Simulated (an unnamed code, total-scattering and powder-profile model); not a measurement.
**LiCo2S2: G(r) from the structure**

Space group I4/mmm (no. 139), a = 3.6691 Å, c = 10.9897 Å.

```
site  atom  x    y       z
  4d    Co  0  1/2     1/4
  4e     S  0    0  0.3609
  2a    Li  0    0       0
```

A made-up structure: cell and coordinates come from a PBE relaxation of a made-up starting structure.

G(r) = 4πr[ρ(r) − ρ₀] is calculated in real space: each pair gives a Gaussian of variance (Ui + Uj)(1 − δ₂/r² + Qbroad²r²) and weight bi bj/⟨b⟩², damped by exp(−(Qdamp r)²/2) and cut at Qmax. Settings: neutron weights, Uiso Co 0.0072, S 0.0106, Li 0.015 Å², Qmax 30 Å⁻¹, Qdamp 0.02 Å⁻¹, Qbroad 0.02 Å⁻¹, δ₂ 2 Å², r up to 10.0 Å.

Predict G(r) up to 10 Å.

| maximum (Å) | G (Å⁻²) | heaviest pairs near it |
| --- | --- | --- |
| 2.20 | 11.1 | Co–S 2.202 Å, 4 per Co on average |
| 2.59 | 2.6 | Co–Co 2.594 Å, 4 per Co on average |
| 3.64 | 6.5 | S–S 3.559 to 3.669 Å, 8 per S on average; Co–Co 3.669 Å, 4 per Co on average; Li–Li 3.669 Å, 4 per Li on average |
| 4.28 | 7.2 | Co–S 4.279 Å, 8 per Co on average |

Weights bi bj/⟨b⟩² an atom pair: Co–Co 2.01, Co–S 2.30, Co–Li -1.54, S–S 2.63, S–Li -1.76, Li–Li 1.17.

Pairs of Li with the other elements have negative weight and lower G where they fall. Further pairs under 3.3 Å, not among the heaviest above: S–Li 3.011 Å, 4 per S; S–S 3.058 Å, 1 per S.

Maxima of clear prominence from the shortest distance on, r in Å (G in Å⁻²): 2.20 (11.1), 2.59 (2.6), 3.64 (6.5), 4.28 (7.2), 5.20 (-1.7), 5.93 (6.0), 6.75 (3.1), 7.91 (13.0), 8.71 (2.1), 9.36 (1.5).

r in Å, G in Å⁻²: 0.90 -0.8, 1.00 -0.9, 1.10 -0.9, 1.20 -1.0, 1.30 -1.1, 1.40 -1.2, 1.50 -1.3, 1.60 -1.4, 1.70 -1.4, 1.80 -1.5, 1.90 -1.4, 2.00 0.1, 2.10 6.2, 2.20 11.1, 2.30 6.4, 2.40 0.7, 2.50 1.3, 2.60 2.6, 2.70 0.1, 2.80 -3.4, 2.90 -5.8, 3.00 -7.2, 3.10 -7.3, 3.20 -7.5, 3.30 -7.0, 3.40 -3.9, 3.50 1.6, 3.60 6.0, 3.70 5.6, 3.80 1.1, 3.90 -2.5, 4.00 -3.1, 4.10 -0.1, 4.20 5.1, 4.30 7.1, 4.40 3.9, 4.50 1.2, 4.60 1.8, 4.70 1.4, 4.80 -2.4, 4.90 -6.6, 5.00 -6.8, 5.10 -3.6, 5.20 -1.7, 5.30 -3.1, 5.40 -4.4, 5.50 -3.1, 5.60 -0.3, 5.70 2.4, 5.80 4.7, 5.90 6.0, 6.00 5.6, 6.10 3.3, 6.20 0.4, 6.30 -1.8, 6.40 -3.2, 6.50 -2.7, 6.60 0.4, 6.70 2.8, 6.80 2.8, 6.90 1.5, 7.00 -1.4, 7.10 -5.2, 7.20 -6.6, 7.30 -4.8, 7.40 -2.2, 7.50 0.5, 7.60 3.6, 7.70 6.7, 7.80 10.5, 7.90 12.9, 8.00 10.8, 8.10 5.5, 8.20 0.7, 8.30 -3.8, 8.40 -6.9, 8.50 -5.7, 8.60 -1.1, 8.70 2.0, 8.80 0.3, 8.90 -4.0, 9.00 -6.7, 9.10 -5.9, 9.20 -2.3, 9.30 0.9, 9.40 1.1, 9.50 -1.5, 9.60 -4.7, 9.70 -5.4, 9.80 -2.3, 9.90 2.1, 10.00 4.5

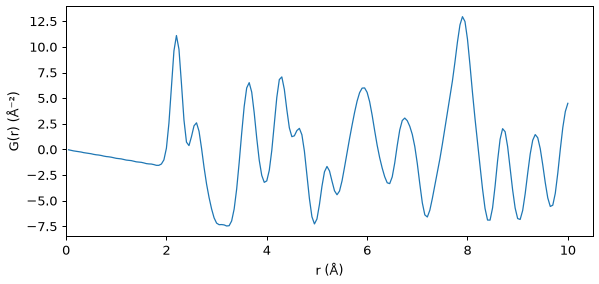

Partial contributions at the maxima (each with its share of the baseline):

| r (Å) | Co-Co | Co-S | Co-Li | S-S | S-Li | Li-Li |
| --- | --- | --- | --- | --- | --- | --- |
| 2.20 | -0.6 | 11.6 | 0.5 | -0.8 | 0.5 | -0.1 |
| 2.60 | 4.2 | -1.6 | 0.5 | -0.9 | 0.5 | -0.1 |
| 3.65 | 2.1 | -2.3 | 0.6 | 4.8 | 0.8 | 0.5 |
| 4.30 | -1.2 | 8.1 | 0.9 | -1.5 | 0.9 | -0.2 |
| 5.20 | 0.7 | -3.2 | 0.1 | 0.5 | 0.1 | 0.2 |
| 5.95 | 2.1 | 3.9 | 0.4 | 2.4 | -3.1 | 0.3 |
| 6.75 | -0.3 | 4.0 | 1.3 | -2.4 | 0.7 | -0.3 |
| 7.90 | 2.9 | 7.1 | -0.4 | 4.2 | -1.6 | 0.7 |
| 8.70 | -2.3 | 2.1 | 1.4 | 0.9 | 0.3 | -0.3 |
| 9.35 | 1.2 | 3.5 | -1.2 | -1.1 | -0.9 | -0.1 |

Measured cost: 1.7 min on 4 threads of Arm Neoverse V1, shared host (unnamed code, cell relaxation, PBE, spin-polarised, LiCo2S2, 5 atoms, k-mesh 11×11×11, cutoff 420 eV).

[Logs are printed without paths, hosts, clocks, repeated set-up lines and the standing remarks that a program may print on its own settings, such as how far it seeks lower states.]

[A formula made up here can match a known compound.]
